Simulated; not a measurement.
# HfO₂: crystal structure

HfO₂ (space group P3̄m1, No. 164), with a = 3.219 Å and c = 5.219 Å. Cell and atoms were relaxed with PBEsol.

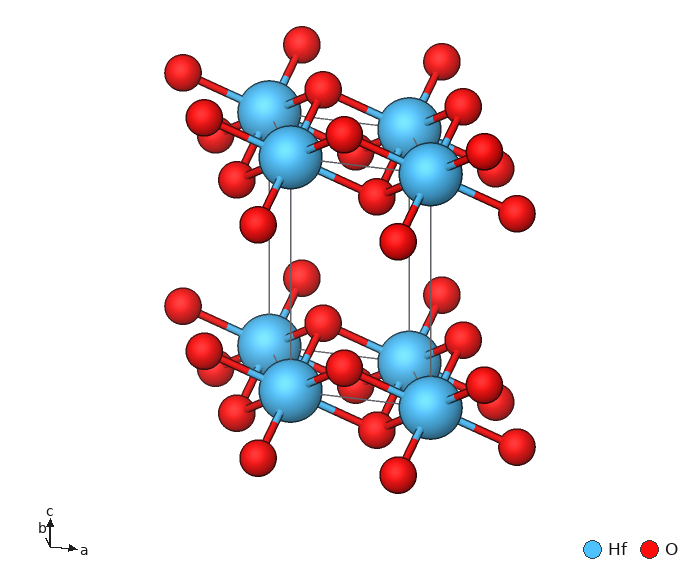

Thin lines mark the conventional cell. Atoms beyond the cell are drawn where they complete the neighbours of those inside.

Around each Hf lie six O, 2.09 Å away. Each O is bound to three Hf. The bonds drawn link the atoms into layers; none run from one layer to the next.

With 1 formula unit in a cell of 46.8 Å³ the density is 7.46 g/cm³. This arrangement was built for the calculation; it isn't taken from a measured crystal.

Cost of the run (cell relaxation, PBEsol, HfO2, 3 atoms, k-mesh 9×9×4, cutoff 420 eV): 9.9 s of wall time on 4 threads of Arm Neoverse V2, shared host.
